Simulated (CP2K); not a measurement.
# B3N3H6 (borazine) at PBE/TZV2P-MOLOPT-PBE-GTH (core potential)

What is the energy change on altering one bond length of B3N3H6 (borazine) at PBE/TZV2P-MOLOPT-PBE-GTH (core potential)? 

The calculation is run with CP2K 2026.2.

## Step 1: The molecule

B3N3H6 has 12 atoms, charge 0, and is taken as a singlet. SMILES: `B1NBNBN1`. The coordinates come from a PBE0-D4/def2-TZVP relaxation. This is one conformer, not always the lowest.

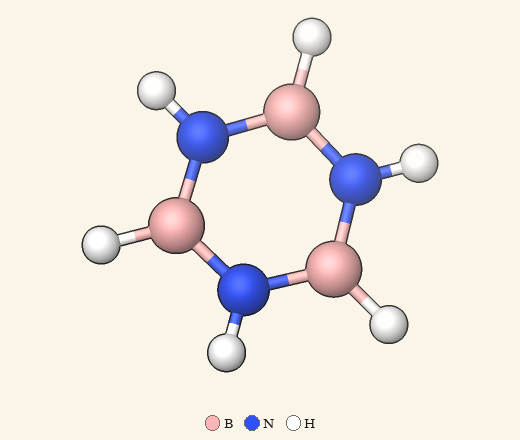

Viewed from a chosen angle; boron pink, nitrogen blue, hydrogen white.

## Step 2: The energy at PBE/TZV2P-MOLOPT-PBE-GTH (core potential)

molecule.inp

```
&GLOBAL
  PROJECT molecule
  RUN_TYPE ENERGY
  PRINT_LEVEL MEDIUM
&END GLOBAL

&FORCE_EVAL
  METHOD Quickstep
  &DFT
    BASIS_SET_FILE_NAME BASIS_MOLOPT_UZH
    POTENTIAL_FILE_NAME POTENTIAL_UZH
    &QS
      METHOD GPW
      EPS_DEFAULT 1.0E-10
    &END QS
    # real-space grids
    &MGRID
      CUTOFF 400
      REL_CUTOFF 50
      NGRIDS 4
    &END MGRID
    # cluster boundary conditions
    &POISSON
      PERIODIC NONE
      POISSON_SOLVER MULTIPOLE
    &END POISSON
    &SCF
      SCF_GUESS ATOMIC
      EPS_SCF 1.0E-06
      MAX_SCF 50
      &OT
        MINIMIZER DIIS
        PRECONDITIONER FULL_ALL
      &END OT
      &OUTER_SCF
        EPS_SCF 1.0E-06
        MAX_SCF 10
      &END OUTER_SCF
    &END SCF
    &XC
      &XC_FUNCTIONAL PBE
      &END XC_FUNCTIONAL
    &END XC
    # extra output
    &PRINT
      &MOMENTS
        PERIODIC F
        REFERENCE COM
        MAX_MOMENT 1
      &END MOMENTS
      &MO_CUBES
        NLUMO 3
        NHOMO -1
        WRITE_CUBE F
      &END MO_CUBES
      &HIRSHFELD OFF
      &END HIRSHFELD
    &END PRINT
  &END DFT
  &SUBSYS
    &CELL
      ABC 11.4 11.3 10.2
      PERIODIC NONE
    &END CELL
    &COORD
      B     -0.725600    -1.223220     0.253660
      N      0.524170    -0.956610     0.883320
      B      1.265120     0.238610     0.655490
      N      0.704960     1.188460    -0.246430
      B     -0.539530     0.984630    -0.909140
      N     -1.229160    -0.231820    -0.636840
      H     -1.326890    -2.236960     0.463830
      H      0.899850    -1.642240     1.516360
      H      2.313570     0.436330     1.198680
      H      1.210210     2.040210    -0.423070
      H     -0.986620     1.800580    -1.662600
      H     -2.110080    -0.397960    -1.093280
    &END COORD
    &TOPOLOGY
      &CENTER_COORDINATES
      &END CENTER_COORDINATES
    &END TOPOLOGY
    &KIND B
      BASIS_SET TZV2P-MOLOPT-PBE-GTH-q3
      POTENTIAL GTH-PBE-q3
    &END KIND
    &KIND N
      BASIS_SET TZV2P-MOLOPT-PBE-GTH-q5
      POTENTIAL GTH-PBE-q5
    &END KIND
    &KIND H
      BASIS_SET TZV2P-MOLOPT-PBE-GTH-q1
      POTENTIAL GTH-PBE-q1
    &END KIND
  &END SUBSYS
&END FORCE_EVAL
```

The run is started by

```sh
$ OMP_NUM_THREADS=1 cp2k.psmp -i molecule.inp -o molecule.out
```

Output:

```text
CP2K| version string:                                       CP2K version 2026.2
[...]
 GLOBAL| Method name                                                        CP2K
[...]
 GLOBAL| Run type                                                         ENERGY
[...]
 DFT| Spin restricted Kohn-Sham (RKS) calculation                            RKS
 DFT| Multiplicity                                                             1
[...]
 DFT| Charge                                                                   0
[...]
 FUNCTIONAL| PBE:
 QS| Method:                                                                 GPW
[...]
 QS| Density cutoff [a.u.]:                                                200.0
[...]
 QS| Relative density cutoff [a.u.]:                                        25.0
[...]
                             - Atoms:                                         12
[...]
                             - Spherical basis functions:                    258
[...]
 Number of electrons:                                                         30
[...]
     1 OT DIIS     0.15E+00    2.8     0.11163006       -38.8745383113 -3.89E+01
[...]
    27 OT DIIS     0.15E+00    3.0     0.00000090       -42.0897517700 -4.07E-10
  *** SCF run converged in    27 steps ***
[...]
  Overlap energy of the core charge distribution:               0.00000839699193
  Self energy of the core charge distribution:               -101.14356104518075
  Core Hamiltonian energy:                                     31.44301354181588
  Hartree energy:                                              40.70283262906374
  Exchange-correlation energy:                                -13.09204529273083
  Total energy:                                               -42.08975177004002
[...]
                     Mulliken Population Analysis
 #  Atom  Element  Kind  Atomic population                           Net charge
       1     B        1          2.310977                              0.689023
       2     N        2          5.547370                             -0.547370
       3     B        1          2.311401                              0.688599
       4     N        2          5.547501                             -0.547501
       5     B        1          2.310481                              0.689519
       6     N        2          5.547843                             -0.547843
       7     H        3          1.049863                             -0.049863
       8     H        3          1.091736                             -0.091736
       9     H        3          1.049589                             -0.049589
      10     H        3          1.091935                             -0.091935
      11     H        3          1.049964                             -0.049964
      12     H        3          1.091340                             -0.091340
[...]
  Dipole moment [Debye]
    X= -0.6434200E-02 Y=  0.6006366E-02 Z=  0.6043217E-02  Total=      0.0106769
[...]
 WARNING : did not converge in ot_eigensolver
 number of iterations          299  exceeded maximum
 current gradient / target gradient   5.2035701523140885E-004  /    1.0000000000000001E-005
[...]
 HOMO - LUMO gap [eV] :    6.275860
 ENERGY| Total FORCE_EVAL ( QS ) energy [hartree]            -42.089751770040024
[...]
```

Run time: 92 s. Hardware: 1 thread of Intel Xeon at 2.70GHz, shared host; peak memory 1 GiB.

## Step 3: The distorted shape at the same level

molecule.inp

```
&GLOBAL
  PROJECT_NAME molecule
  RUN_TYPE ENERGY
  PRINT_LEVEL MEDIUM
&END GLOBAL
&FORCE_EVAL
  METHOD QS
  &DFT
    BASIS_SET_FILE_NAME BASIS_MOLOPT_UZH
    POTENTIAL_FILE_NAME POTENTIAL_UZH
    &QS
      METHOD GPW
      EPS_DEFAULT 1.0E-10
    &END QS
    &MGRID
      CUTOFF 400
      REL_CUTOFF 50
      NGRIDS 4
    &END MGRID
    &POISSON
      PERIODIC NONE
      POISSON_SOLVER MULTIPOLE
    &END POISSON
    &SCF
      SCF_GUESS ATOMIC
      EPS_SCF 1.0E-06
      MAX_SCF 50
      &OT
        MINIMIZER DIIS
        PRECONDITIONER FULL_ALL
      &END OT
      &OUTER_SCF
        EPS_SCF 1.0E-06
        MAX_SCF 8
      &END OUTER_SCF
    &END SCF
    &XC
      &XC_FUNCTIONAL PBE
      &END XC_FUNCTIONAL
    &END XC
    &PRINT
      &MOMENTS
        PERIODIC F
        REFERENCE COM
        MAX_MOMENT 1
      &END MOMENTS
      &MO_CUBES
        NLUMO 3
        NHOMO -1
        WRITE_CUBE F
      &END MO_CUBES
      &HIRSHFELD OFF
      &END HIRSHFELD
    &END PRINT
  &END DFT
  &SUBSYS
    &CELL
      ABC 11.4 11.8 10.2
      PERIODIC NONE
    &END CELL
    &COORD
      UNIT bohr
      B     -0.8030146    -1.3536467     0.2807547
      N      1.5587085    -0.8498268     1.4706397
      B      2.9589010     1.4088116     1.0401034
      N      1.9003521     3.2037680    -0.6642784
      B     -0.4513932     2.8185851    -1.9166188
      N     -1.7546050     0.5198278    -1.4020464
      H     -2.5074587    -4.2272418     0.8765117
      H      2.2686408    -2.1454798     2.6669119
      H      4.9401844     1.7824483     2.0665837
      H      2.8551362     4.8133422    -0.9980796
      H     -1.2962709     4.3605071    -3.3404519
      H     -3.4193026     0.2058687    -2.2645930
    &END COORD
    &TOPOLOGY
      &CENTER_COORDINATES
      &END CENTER_COORDINATES
    &END TOPOLOGY
    &KIND B
      BASIS_SET TZV2P-MOLOPT-PBE-GTH-q3
      POTENTIAL GTH-PBE-q3
    &END KIND
    &KIND N
      BASIS_SET TZV2P-MOLOPT-PBE-GTH-q5
      POTENTIAL GTH-PBE-q5
    &END KIND
    &KIND H
      BASIS_SET TZV2P-MOLOPT-PBE-GTH-q1
      POTENTIAL GTH-PBE-q1
    &END KIND
  &END SUBSYS
&END FORCE_EVAL
```

The run is started by

```sh
$ OMP_NUM_THREADS=1 cp2k.psmp -i molecule.inp -o molecule.out
```

Output (excerpt; [...] marks lines left out):

```text
CP2K| version string:                                       CP2K version 2026.2
[...]
 GLOBAL| Method name                                                        CP2K
[...]
 GLOBAL| Run type                                                         ENERGY
[...]
 DFT| Spin restricted Kohn-Sham (RKS) calculation                            RKS
 DFT| Multiplicity                                                             1
[...]
 DFT| Charge                                                                   0
[...]
 FUNCTIONAL| PBE:
 QS| Method:                                                                 GPW
[...]
 QS| Density cutoff [a.u.]:                                                200.0
[...]
 QS| Relative density cutoff [a.u.]:                                        25.0
[...]
                             - Atoms:                                         12
[...]
                             - Spherical basis functions:                    258
[...]
 Number of electrons:                                                         30
[...]
     1 OT DIIS     0.15E+00    3.0     0.11722635       -38.8736023365 -3.89E+01
[...]
    30 OT DIIS     0.15E+00    3.7     0.00000080       -42.0270143330 -1.82E-10
  *** SCF run converged in    30 steps ***
[...]
  Overlap energy of the core charge distribution:               0.00000689532384
  Self energy of the core charge distribution:               -101.14356104518075
  Core Hamiltonian energy:                                     31.16809002815487
  Hartree energy:                                              40.92384956759609
  Exchange-correlation energy:                                -12.97539977893889
  Total energy:                                               -42.02701433304484
[...]
                     Mulliken Population Analysis
 #  Atom  Element  Kind  Atomic population                           Net charge
       1     B        1          2.425264                              0.574736
       2     N        2          5.534865                             -0.534865
       3     B        1          2.313226                              0.686774
       4     N        2          5.546038                             -0.546038
[...]
  Dipole moment [Debye]
    X=  0.6194340E+00 Y=  0.1061225E+01 Z= -0.2128979E+00  Total=      1.2470855
[...]
 HOMO - LUMO gap [eV] :    5.775748
 ENERGY| Total FORCE_EVAL ( QS ) energy [hartree]            -42.027014333044839
[...]
```

Run time: 2.2 min. Hardware: 1 thread of Intel Xeon at 2.70GHz, shared host; peak memory 1.1 GiB.

## Step 4: What came out

At PBE/TZV2P-MOLOPT-PBE-GTH (core potential):

| quantity | value |
| --- | --- |
| first shape: total energy | -42.08975 Eh |
| first shape: dipole moment | 0.01 D |
| first shape: HOMO energy | -6.89 eV |
| first shape: LUMO energy | -0.61 eV |
| first shape: HOMO–LUMO gap | 6.28 eV |
| distorted shape: total energy | -42.02701 Eh |
| distorted shape: dipole moment | 1.25 D |
| distorted shape: HOMO energy | -6.62 eV |
| distorted shape: LUMO energy | -0.84 eV |
| distorted shape: HOMO–LUMO gap | 5.78 eV |
| energy change with the B1–H7 bond stretched from 1.197 to 1.796 Å | 1.707 eV |

In words: With the B1–H7 bond stretched from 1.197 to 1.796 Å the energy rises by 1.71 eV (165 kJ/mol). The first shape isn't relaxed at this level, so the change isn't measured from a minimum.
